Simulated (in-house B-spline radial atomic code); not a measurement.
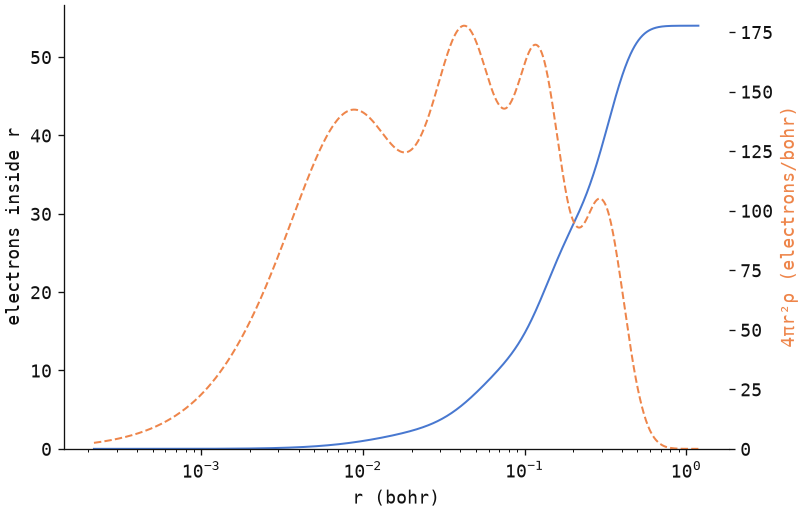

System: the uranium ion U³⁸⁺, configuration [Kr] 4d10 4f8 (open shells shared over both j by 2j + 1). Level of theory: Dirac-Hartree-Fock, average of configuration, Fermi nucleus, basis-set limit. Computed with an in-house B-spline radial code.

The plot shows the number of electrons inside radius r (solid) and the radial density 4πr²ρ (dashed).

**Read the plot.**

The count levels off at 54 electrons. Half of them lie within 0.184 bohr, 90 % within 0.418 bohr and 99 % within 0.597 bohr. The radial density has minima at 0.018, 0.075 and 0.22 bohr, where the count stands at 2.1, 11.0 and 30.2; these part the shells that the density resolves.

A run of the calculation behind this needed 0.9 s (wall time) on one thread (processor not recorded).
